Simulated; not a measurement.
**Si$_{2}$H$_{5}$ClO: nudged elastic band**

The run: nudged elastic band of Si$_{2}$H$_{5}$ClO. Method and program: RKS r2SCAN-D4/def2-SVP.

One setting was made poor on purpose. It belongs to a series of runs on one base structure; here: band between the two ends. Figures and captions count atoms from 1; the log counts them from 0 in places.

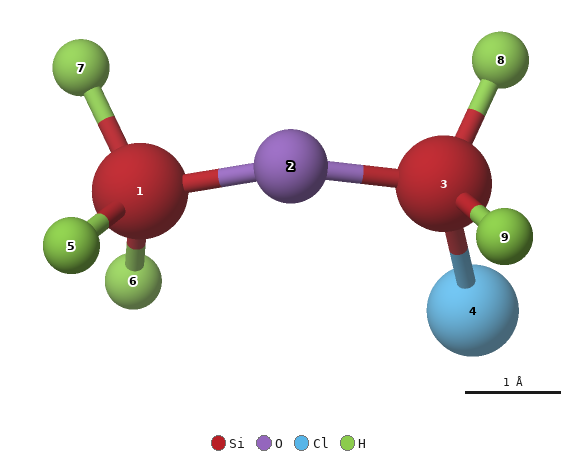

Fig. 1: The starting structure (ball-and-stick view, seen at an oblique angle; atoms are numbered from 1 in the order of the input). Bond lengths as drawn: Cl–Si 2.07 Å, H–Si 1.48 to 1.49 Å and O–Si 1.64 to 1.66 Å.

**Results in brief**

| quantity | value |
| --- | --- |
| outcome | converged |
| highest image above the start | 3.336 eV |
| highest image above the end | 0.868 eV |
| hardware | 2 threads of AMD EPYC (Zen 3), 16 GiB of memory available, shared host |
| wall time | 9.9 min (CPU time 19 min) |
| peak memory | 0.17 GiB |

**Notes**

A deliberately poor setting: spring. Whether the highest image is a saddle point, and of what order, was not checked.

**The input**
```yaml
crystal:
  periodic: [false, false, false]
  atoms:
    - { symbol: Si, position_ang: [0.40661, 1.53367, 0.265014] }
    - { symbol: O, position_ang: [-0.397809, 0.176376, -0.266008] }
    - { symbol: Si, position_ang: [-0.557086, -1.454344, -0.358806] }
    - { symbol: Cl, position_ang: [1.123473, -2.369204, 0.434938] }
    - { symbol: H, position_ang: [0.679941, 2.413811, -0.90506] }
    - { symbol: H, position_ang: [1.690156, 1.147478, 0.918156] }
    - { symbol: H, position_ang: [-0.454773, 2.258871, 1.241178] }
    - { symbol: H, position_ang: [-1.731532, -1.89436, 0.435423] }
    - { symbol: H, position_ang: [-0.67048, -1.858597, -1.781836] }
basis:
  gaussian: { orbitals: def2-SVP }
hamiltonian:
  xc: r2scan
  dispersion: d4
neb:
  order_check: false
  images: 7
  f_tol: 0.05
  max_iterations: 57
  spring: 50.0
  final_atoms:
    - { symbol: Si, position_ang: [0.27585286, 1.37917974, 0.29310734] }
    - { symbol: O, position_ang: [-0.34657137, -0.00440144, -0.54385741] }
    - { symbol: Si, position_ang: [-0.73850384, -1.6074727, 0.6465864] }
    - { symbol: Cl, position_ang: [1.08753928, -2.51860681, -0.08733202] }
    - { symbol: H, position_ang: [0.73784688, 2.29906585, -0.78106662] }
    - { symbol: H, position_ang: [1.39872089, 0.97090789, 1.17289818] }
    - { symbol: H, position_ang: [-0.87004, 1.93312606, 1.04741051] }
    - { symbol: H, position_ang: [0.17246943, -0.3319572, -1.30232085] }
    - { symbol: H, position_ang: [-1.62881414, -2.1661404, -0.46242653] }
  initial_path:
    images:
      - { positions_ang: [[0.40661, 1.53367, 0.265014], [-0.397809, 0.176376, -0.266008], [-0.557086, -1.454344, -0.358806], [1.123473, -2.369204, 0.434938], [0.679941, 2.413811, -0.90506], [1.690156, 1.147478, 0.918156], [-0.454773, 2.258871, 1.241178], [-1.731532, -1.89436, 0.435423], [-0.67048, -1.858597, -1.781836]] }
      - { positions_ang: [[0.39923791, 1.49108792, 0.27755681], [-0.22605469, 0.07247068, -0.14176682], [-0.58657486, -1.443179, -0.3839712], [0.90982676, -2.57481329, 0.35208245], [0.62324525, 2.29747836, -0.95213157], [1.64132099, 1.32760236, 0.96546376], [-0.56477338, 2.17172306, 1.16047671], [-1.44717949, -1.67007943, 0.51130804], [-0.66054848, -1.71858967, -1.80601918]] }
      - { positions_ang: [[0.39186582, 1.44850584, 0.29009963], [-0.05430039, -0.03143464, -0.01752564], [-0.61606372, -1.432014, -0.40913641], [0.69618051, -2.78042258, 0.2692269], [0.5665495, 2.18114573, -0.99920313], [1.59248599, 1.50772671, 1.01277152], [-0.67477376, 2.08457513, 1.07977542], [-1.16282699, -1.44579886, 0.58719308], [-0.65061697, -1.57858233, -1.83020236]] }
      - { positions_ang: [[0.38449373, 1.40592376, 0.30264244], [0.11745392, -0.13533995, 0.10671555], [-0.64555258, -1.420849, -0.43430161], [0.48253427, -2.98603187, 0.18637135], [0.50985375, 2.06481309, -1.0462747], [1.54365098, 1.68785107, 1.06007928], [-0.78477414, 1.99742719, 0.99907413], [-0.87847448, -1.22151829, 0.66307811], [-0.64068545, -1.438575, -1.85438555]] }
      - { positions_ang: [[0.37712164, 1.36334168, 0.31518526], [0.28920822, -0.23924527, 0.23095673], [-0.67504144, -1.409684, -0.45946682], [0.26888803, -3.19164116, 0.1035158], [0.45315799, 1.94848046, -1.09334627], [1.49481597, 1.86797542, 1.10738703], [-0.89477452, 1.91027925, 0.91837284], [-0.59412197, -0.99723772, 0.73896315], [-0.63075393, -1.29856766, -1.87856873]] }
      - { positions_ang: [[0.35180445, 1.36730119, 0.30966578], [0.13026333, -0.18053431, 0.03725319], [-0.69090704, -1.45913117, -0.18295352], [0.47355084, -3.02338257, 0.05580385], [0.52433022, 2.03612681, -1.01527636], [1.4707922, 1.64370854, 1.12376482], [-0.88859089, 1.91599096, 0.95063226], [-0.40247412, -0.83091759, 0.22864215], [-0.88026898, -1.51546085, -1.52453318]] }
      - { positions_ang: [[0.32648725, 1.37126071, 0.3041463], [-0.02868157, -0.12182335, -0.15645034], [-0.70677264, -1.50857835, 0.09355979], [0.67821366, -2.85512399, 0.00809189], [0.59550244, 2.12377316, -0.93720644], [1.44676843, 1.41944165, 1.14014261], [-0.88240726, 1.92170266, 0.98289168], [-0.21082627, -0.66459746, -0.28167885], [-1.12978404, -1.73235403, -1.17049763]] }
      - { positions_ang: [[0.30117006, 1.37522023, 0.29862682], [-0.18762647, -0.06311239, -0.35015388], [-0.72263824, -1.55802552, 0.37007309], [0.88287647, -2.6868654, -0.03962006], [0.66667466, 2.21141951, -0.85913653], [1.42274466, 1.19517477, 1.1565204], [-0.87622363, 1.92741436, 1.0151511], [-0.01917842, -0.49827733, -0.79199985], [-1.37929909, -1.94924722, -0.81646208]] }
      - { positions_ang: [[0.27585286, 1.37917974, 0.29310734], [-0.34657137, -0.00440144, -0.54385741], [-0.73850384, -1.6074727, 0.6465864], [1.08753928, -2.51860681, -0.08733202], [0.73784688, 2.29906585, -0.78106662], [1.39872089, 0.97090789, 1.17289818], [-0.87004, 1.93312606, 1.04741051], [0.17246943, -0.3319572, -1.30232085], [-1.62881414, -2.1661404, -0.46242653]] }
```

Run as:
```bash
dft run input.yaml --threads 2 --pin off --max-ram 3072MiB --backend cpu --events-out ev --progress --plain --runs-dir out
```

**The program's output**
```
Engine: dft, x86_64-unknown-linux-gnu
Functional definition: r2SCAN
  parameter k0 = 0.174
  parameter k1 = 0.065
  parameter a1 = 4.9479
  exchange = r2scan_x(k0 = k0, k1 = k1, a1 = a1)
  correlation = r2scan_c
1020 factors; their error is unknown
mean field evaluation 1: about -30391.7562 eV, gradient 4.9e1 eV
mean field evaluation 2: about -30375.6358 eV, gradient 1.0e2 eV
mean field evaluation 4: about -30395.9222 eV, gradient 2.9e0 eV
mean field evaluation 8: about -30395.9415 eV, gradient 3.4e-2 eV
mean field evaluation 16: about -30395.8626 eV, gradient 2.7e-5 eV
mean field -30395.86263598 eV, -1117.0273488166 hartree, gradient 2.7e-5 eV, S^2 0.000000; 0 other end points of the search recorded, 0 dependent functions left out
the calculation of the forces begins
reference -30395.86264622 eV, -1117.0273491930 hartree; 29, 29 occupied and 64, 64 virtual orbitals, 1020 factors
1020 factors; their error is unknown
mean field evaluation 32: about -30393.3910 eV, gradient 1.6e-5 eV
mean field -30393.39102787 eV, -1116.9365188938 hartree, gradient 1.6e-5 eV, S^2 0.000000; 0 other end points of the search recorded, 0 dependent functions left out
[... from here on the field's lines of each further geometry are left out, up to the last ...]
NEB iter   1: max|band force component| = 8.482e1 eV/Å  barrier→ = 23.3059 eV  barrier← = 20.8380 eV  Δτ_max = 0.1989 Å  (232 SCF iters)
NEB iter   2: max|band force component| = 2.276e1 eV/Å  barrier→ = 11.4182 eV  barrier← = 8.9503 eV  Δτ_max = 0.1970 Å  (230 SCF iters)
NEB iter   3: max|band force component| = 1.589e1 eV/Å  barrier→ = 8.9566 eV  barrier← = 6.4887 eV  Δτ_max = 0.2000 Å  (222 SCF iters)
NEB iter   4: max|band force component| = 1.078e1 eV/Å  barrier→ = 7.3774 eV  barrier← = 4.9095 eV  Δτ_max = 0.1985 Å  (221 SCF iters)
NEB iter   5: max|band force component| = 6.937e0 eV/Å  barrier→ = 6.2324 eV  barrier← = 3.7645 eV  Δτ_max = 0.1995 Å  (235 SCF iters)
NEB iter   6: max|band force component| = 3.345e0 eV/Å  barrier→ = 4.8319 eV  barrier← = 2.3639 eV  Δτ_max = 0.2000 Å  (228 SCF iters)
NEB iter   7: max|band force component| = 2.399e0 eV/Å  barrier→ = 4.3197 eV  barrier← = 1.8518 eV  Δτ_max = 0.1988 Å  (222 SCF iters)
NEB iter   8: max|band force component| = 3.895e0 eV/Å  barrier→ = 4.1197 eV  barrier← = 1.6518 eV  Δτ_max = 0.0995 Å  (219 SCF iters)
NEB iter   9: max|band force component| = 2.288e0 eV/Å  barrier→ = 3.8966 eV  barrier← = 1.4287 eV  Δτ_max = 0.1010 Å  (207 SCF iters)
NEB iter  10: max|band force component| = 1.155e0 eV/Å  barrier→ = 3.6239 eV  barrier← = 1.1559 eV  Δτ_max = 0.1989 Å  (206 SCF iters)
NEB iter  11: max|band force component| = 1.257e0 eV/Å  barrier→ = 3.3805 eV  barrier← = 0.9126 eV  Δτ_max = 0.1009 Å  (206 SCF iters)
NEB iter  12: max|band force component| = 7.187e-1 eV/Å  barrier→ = 3.2804 eV  barrier← = 0.8125 eV  Δτ_max = 0.1981 Å  (200 SCF iters)
NEB iter  13: max|band force component| = 8.680e-1 eV/Å  barrier→ = 3.2546 eV  barrier← = 0.7867 eV  Δτ_max = 0.1020 Å  (205 SCF iters)
NEB iter  14: max|band force component| = 8.545e-1 eV/Å  barrier→ = 3.1996 eV  barrier← = 0.7317 eV  Δτ_max = 0.1008 Å  (204 SCF iters)
NEB iter  15: max|band force component| = 5.910e-1 eV/Å  barrier→ = 3.1269 eV  barrier← = 0.6590 eV  Δτ_max = 0.2000 Å  (204 SCF iters)
NEB iter  16: max|band force component| = 1.271e0 eV/Å  barrier→ = 3.5331 eV  barrier← = 1.0652 eV  Δτ_max = 0.1000 Å  (218 SCF iters)
NEB iter  17: max|band force component| = 2.007e0 eV/Å  barrier→ = 3.2857 eV  barrier← = 0.8178 eV  CI = image 3  Δτ_max = 0.2000 Å  (203 SCF iters)
NEB iter  18: max|band force component| = 7.742e-1 eV/Å  barrier→ = 3.4239 eV  barrier← = 0.9560 eV  CI = image 3  Δτ_max = 0.2000 Å  (209 SCF iters)
NEB iter  19: max|band force component| = 4.790e-1 eV/Å  barrier→ = 3.3680 eV  barrier← = 0.9001 eV  CI = image 3  Δτ_max = 0.2000 Å  (212 SCF iters)
NEB iter  20: max|band force component| = 3.547e-1 eV/Å  barrier→ = 3.3490 eV  barrier← = 0.8811 eV  CI = image 3  Δτ_max = 0.2000 Å  (209 SCF iters)
NEB iter  21: max|band force component| = 7.402e-1 eV/Å  barrier→ = 3.3455 eV  barrier← = 0.8775 eV  CI = image 3  Δτ_max = 0.1001 Å  (209 SCF iters)
NEB iter  22: max|band force component| = 1.882e-1 eV/Å  barrier→ = 3.3407 eV  barrier← = 0.8728 eV  CI = image 3  Δτ_max = 0.1862 Å  (202 SCF iters)
NEB iter  23: max|band force component| = 1.077e-1 eV/Å  barrier→ = 3.3404 eV  barrier← = 0.8725 eV  CI = image 3  Δτ_max = 0.0804 Å  (210 SCF iters)
NEB iter  24: max|band force component| = 1.562e-1 eV/Å  barrier→ = 3.3402 eV  barrier← = 0.8723 eV  CI = image 3  Δτ_max = 0.0402 Å  (205 SCF iters)
NEB iter  25: max|band force component| = 8.988e-2 eV/Å  barrier→ = 3.3400 eV  barrier← = 0.8720 eV  CI = image 3  Δτ_max = 0.0402 Å  (207 SCF iters)
NEB iter  26: max|band force component| = 1.355e-1 eV/Å  barrier→ = 3.3396 eV  barrier← = 0.8717 eV  CI = image 3  Δτ_max = 0.0201 Å  (207 SCF iters)
NEB iter  27: max|band force component| = 5.166e-2 eV/Å  barrier→ = 3.3392 eV  barrier← = 0.8712 eV  CI = image 3  Δτ_max = 0.0404 Å  (209 SCF iters)
NEB iter  28: max|band force component| = 2.693e-1 eV/Å  barrier→ = 3.3383 eV  barrier← = 0.8704 eV  CI = image 3  Δτ_max = 0.0201 Å  (206 SCF iters)
NEB iter  29: max|band force component| = 6.308e-2 eV/Å  barrier→ = 3.3377 eV  barrier← = 0.8698 eV  CI = image 3  Δτ_max = 0.0403 Å  (210 SCF iters)
the calculation of the forces begins
reference -30393.33310964 eV, -1116.9343904380 hartree; 29, 29 occupied and 64, 64 virtual orbitals, 1020 factors
1020 factors; their error is unknown
mean field evaluation 1728: about -30392.5247 eV, gradient 5.9e-4 eV
mean field -30392.52469846 eV, -1116.9046818753 hartree, gradient 5.9e-6 eV, S^2 0.000000; 1 other end points of the search recorded, 0 dependent functions left out
the calculation of the forces begins
reference -30392.52470849 eV, -1116.9046822439 hartree; 29, 29 occupied and 64, 64 virtual orbitals, 1020 factors
NEB iter  30: max|band force component| = 4.680e-2 eV/Å  barrier→ = 3.3363 eV  barrier← = 0.8684 eV  CI = image 3  Δτ_max = 0.0000 Å  (389 SCF iters)
```

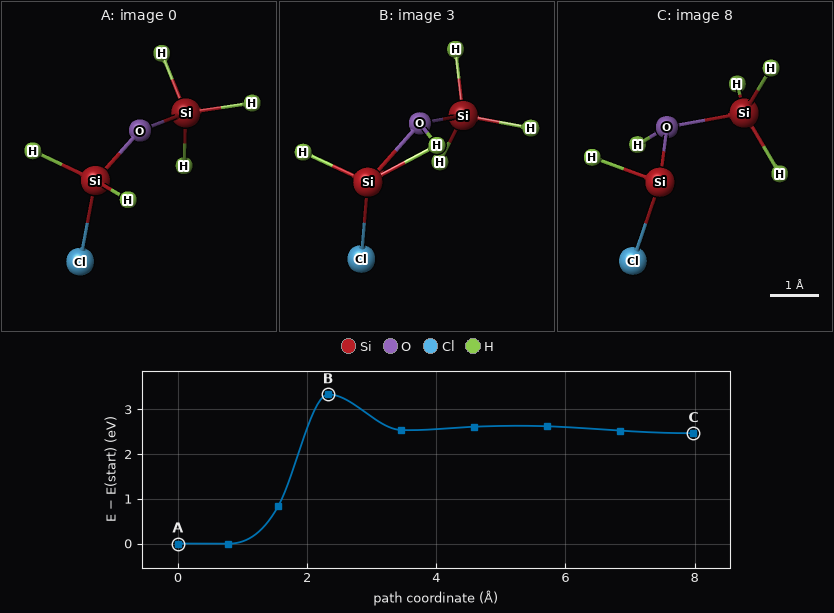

Fig. 2: Images of the last band (counted from 0; ball-and-stick, seen at a tilt) above the energy along the path; the line is a cubic interpolation that uses the forces. The highest image is number 3, 3.336 eV above the start and 0.868 eV above the end (the climbing image); the end lies 2.468 eV above the start. The path is 7.98 Å long. The band converged in 30 iterations.

```
Total energy: -30392.57782286 eV, -1116.9066341608 hartree
Atom 0 at     0.401305     1.362638     0.302070 Å, force    -0.001796    -0.010644     0.006159 eV/Å
Atom 1 at    -0.566271     0.128640    -0.372963 Å, force     0.004564    -0.002092    -0.017690 eV/Å
Atom 2 at    -0.739736    -1.752415    -0.408758 Å, force     0.004039    -0.001614     0.002567 eV/Å
Atom 3 at     0.910710    -2.419048     0.704596 Å, force    -0.000885     0.000496     0.007588 eV/Å
Atom 4 at     0.569193     2.430651    -0.719829 Å, force    -0.006551     0.004060     0.002092 eV/Å
Atom 5 at     1.718237     0.796688     0.695180 Å, force     0.002035     0.001933    -0.007415 eV/Å
Atom 6 at    -0.318761     1.896936     1.490030 Å, force     0.002864    -0.002044     0.008486 eV/Å
Atom 7 at    -1.563400    -0.411605     0.110653 Å, force    -0.002761     0.010511    -0.003624 eV/Å
Atom 8 at    -0.322777    -2.078783    -1.817980 Å, force    -0.001510    -0.000605     0.001837 eV/Å
Dipole moment:    -0.069618     0.400159    -0.034606 e Å
this run last wrote the band of iteration 30 to [file]
```

**The last band as extended XYZ (Å, eV, eV/Å)**
```
9
Properties=species:S:1:pos:R:3:forces:R:3 image=0 energy=-30395.91414
Si    0.4066    1.5337    0.2650   -0.0024   0.0082  -0.0017
O    -0.3978    0.1764   -0.2660    0.0005  -0.0052   0.0030
Si   -0.5571   -1.4543   -0.3588   -0.0079   0.0050  -0.0078
Cl    1.1235   -2.3692    0.4349    0.0044  -0.0015   0.0031
H     0.6799    2.4138   -0.9051    0.0015   0.0012   0.0024
H     1.6902    1.1475    0.9182   -0.0009  -0.0051  -0.0020
H    -0.4548    2.2589    1.2412    0.0004  -0.0015  -0.0001
H    -1.7315   -1.8944    0.4354    0.0033   0.0018   0.0005
H    -0.6705   -1.8586   -1.7818    0.0012  -0.0029   0.0025
9
Properties=species:S:1:pos:R:3:forces:R:3 image=1 energy=-30395.91757
Si    0.4507    1.5042    0.2377   -0.0019   0.0043   0.0001
O    -0.1440    0.1628   -0.5562    0.0076  -0.0063   0.0034
Si   -0.5501   -1.4222   -0.3915   -0.0147   0.0064   0.0115
Cl    0.9443   -2.4244    0.6353    0.0042  -0.0007  -0.0104
H     0.5549    2.6089   -0.7527   -0.0024   0.0006  -0.0014
H     1.7936    1.2064    0.8120    0.0009   0.0002  -0.0017
H    -0.4823    1.8981    1.3344    0.0041   0.0004   0.0014
H    -1.7971   -1.5600    0.4049   -0.0095  -0.0002  -0.0057
H    -0.6815   -2.0200   -1.7410    0.0118  -0.0046   0.0029
9
Properties=species:S:1:pos:R:3:forces:R:3 image=2 energy=-30395.08336
Si    0.4028    1.4106    0.2698    0.2065   0.1208  -0.0890
O    -0.3142    0.1666   -0.5411    1.0005   0.2373  -0.7098
Si   -0.5736   -1.4638   -0.4094    0.3786   1.2251  -0.0607
Cl    0.9319   -2.3745    0.7021   -0.3729   0.0147   0.1071
H     0.4759    2.5183   -0.7115    0.1183   0.2451   0.0674
H     1.7449    0.9239    0.6850    0.1734   0.2110   0.1282
H    -0.3644    1.8550    1.4790   -0.0146  -0.0944  -0.0889
H    -1.7969   -0.9818    0.2609   -0.9706  -1.9149   0.4156
H    -0.4180   -2.1005   -1.7519   -0.5192  -0.0447   0.2302
9
Properties=species:S:1:pos:R:3:forces:R:3 image=3 energy=-30392.57781
Si    0.4013    1.3626    0.3021   -0.0018  -0.0106   0.0062
O    -0.5663    0.1286   -0.3730    0.0046  -0.0021  -0.0177
Si   -0.7397   -1.7524   -0.4088    0.0040  -0.0016   0.0026
Cl    0.9107   -2.4190    0.7046   -0.0009   0.0005   0.0076
H     0.5692    2.4307   -0.7198   -0.0066   0.0041   0.0021
H     1.7182    0.7967    0.6952    0.0020   0.0019  -0.0074
H    -0.3188    1.8969    1.4900    0.0029  -0.0020   0.0085
H    -1.5634   -0.4116    0.1107   -0.0028   0.0105  -0.0036
H    -0.3228   -2.0788   -1.8180   -0.0015  -0.0006   0.0018
9
Properties=species:S:1:pos:R:3:forces:R:3 image=4 energy=-30393.37486
Si    0.4087    1.2082    0.2614   -0.0229  -0.0583  -0.0249
O    -0.8065    0.0412   -0.1699   -0.0305   0.0294   0.0850
Si   -0.7918   -1.9621   -0.6041   -0.0151  -0.0538  -0.0061
Cl    0.6918   -2.4092    0.8969   -0.0048   0.0261  -0.0360
H     0.6909    2.0371   -0.9373   -0.0121  -0.0271  -0.0199
H     1.6042    0.4826    0.7372   -0.0006  -0.0429  -0.0334
H    -0.2159    2.0279    1.3348    0.0044   0.0059   0.0000
H    -1.6851    0.2020    0.2039   -0.0192   0.0660  -0.0004
H     0.1921   -1.6740   -1.7400    0.1008   0.0547   0.0357
9
Properties=species:S:1:pos:R:3:forces:R:3 image=5 energy=-30393.30093
Si    0.4107    1.2494    0.3167    0.0230  -0.0037   0.0023
O    -0.6684    0.0548   -0.3133   -0.0242  -0.0106   0.0072
Si   -0.8689   -2.0286   -0.2070   -0.0030  -0.0319  -0.0182
Cl    0.9494   -2.2631    0.9114   -0.0276   0.0162   0.0357
H     0.7216    2.1909   -0.7921   -0.0051   0.0123  -0.0103
H     1.6069    0.5336    0.7984    0.0015   0.0013  -0.0227
H    -0.3116    1.9640    1.4050    0.0147  -0.0110   0.0004
H    -1.5489    0.3830   -0.5528   -0.0102   0.0093   0.0205
H    -0.2024   -2.1302   -1.5832    0.0308   0.0182  -0.0150
9
Properties=species:S:1:pos:R:3:forces:R:3 image=6 energy=-30393.29102
Si    0.3703    1.3042    0.3250   -0.0016  -0.0147   0.0084
O    -0.5588    0.0189   -0.3505    0.0287   0.0325   0.0075
Si   -0.9000   -1.9709    0.2353    0.0196  -0.0009  -0.0130
Cl    1.1695   -2.2591    0.7355    0.0212   0.0076   0.0021
H     0.8130    2.1313   -0.8304   -0.0003   0.0015   0.0086
H     1.4974    0.6820    1.0478   -0.0070  -0.0002   0.0075
H    -0.5004    2.1016    1.2292   -0.0091   0.0007  -0.0017
H    -1.0722    0.2278   -1.1449    0.0043  -0.0274  -0.0308
H    -0.7303   -2.2821   -1.2639   -0.0557   0.0008   0.0113
9
Properties=species:S:1:pos:R:3:forces:R:3 image=7 energy=-30393.38884
Si    0.3208    1.3259    0.3346   -0.0009   0.0093   0.0194
O    -0.5228    0.0454   -0.4697    0.0022  -0.0114  -0.0146
Si   -0.9058   -1.7390    0.4734   -0.0264   0.0273   0.0456
Cl    1.1770   -2.3076    0.4488    0.0157  -0.0051  -0.0554
H     0.8716    2.1570   -0.7693   -0.0027   0.0071   0.0088
H     1.3910    0.7460    1.1782   -0.0110   0.0046   0.0028
H    -0.6855    2.0657    1.1319   -0.0153  -0.0095  -0.0017
H    -0.3330   -0.0689   -1.4134    0.0550  -0.0314  -0.0262
H    -1.2248   -2.2708   -0.9314   -0.0166   0.0090   0.0213
9
Properties=species:S:1:pos:R:3:forces:R:3 image=8 energy=-30393.44621
Si    0.2759    1.3792    0.2931   -0.0030  -0.0011  -0.0001
O    -0.3466   -0.0044   -0.5439    0.0079  -0.0121  -0.0056
Si   -0.7385   -1.6075    0.6466    0.0022  -0.0008   0.0037
Cl    1.0875   -2.5186   -0.0873   -0.0069   0.0049   0.0035
H     0.7378    2.2991   -0.7811    0.0004  -0.0024  -0.0025
H     1.3987    0.9709    1.1729    0.0032  -0.0021  -0.0014
H    -0.8700    1.9331    1.0474   -0.0017  -0.0012   0.0012
H     0.1725   -0.3320   -1.3023   -0.0027   0.0158   0.0030
H    -1.6288   -2.1661   -0.4624    0.0006  -0.0010  -0.0019
```
